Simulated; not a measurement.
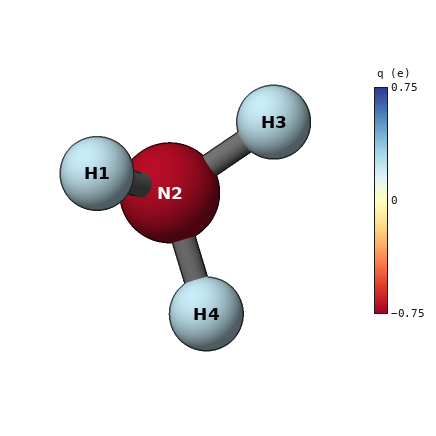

Atoms are coloured by their Mulliken charges. The computed structure is the end point of a PBE0-D4/def2-TZVP optimisation. Properties computed with RKS PBE0-D4/def2-TZVP.

Give the Mulliken charges atom by atom.

| atom | value (e) |
| --- | --- |
| H1 | 0.23 |
| N2 | −0.70 |
| H3 | 0.23 |
| H4 | 0.23 |

Mulliken values depend strongly on the basis set and can even reverse the polarity of a bond.

The PBE0-D4/def2-TZVP vibrational analysis behind this (4 atoms in its input) took 1.2 s of wall time on 8 threads of AMD EPYC 7R43. The host was shared, and the program was a development build.
